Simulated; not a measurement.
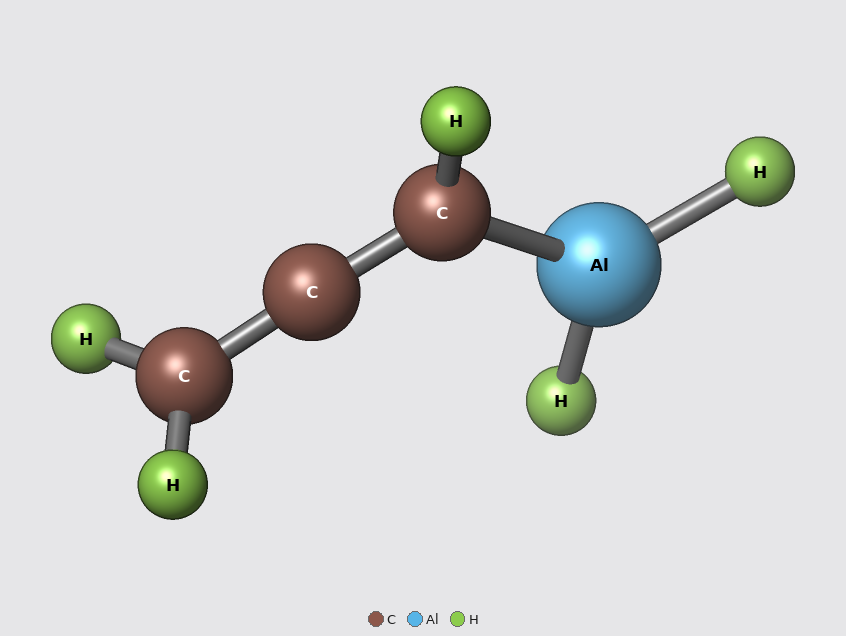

Computed geometry: PBE0-D4/def2-TZVP optimisation. No frequency run is at hand to confirm it as a minimum. Properties computed with RKS PBE0-D4/def2-TZVPP.

Predict the main results.

The species is C3H5Al.
- HOMO energy (Kohn–Sham orbital): −7.18 eV
- LUMO energy (Kohn–Sham orbital): −1.61 eV
- HOMO–LUMO gap: 5.57 eV
- dispersion correction: −12.9 kJ/mol

Run time: a run of the PBE0-D4/def2-TZVPP calculation behind this (9 atoms in its input) needed 3.2 s on 2 threads of Arm Neoverse V1. The host was shared, so the time is rough. The program was a development build.
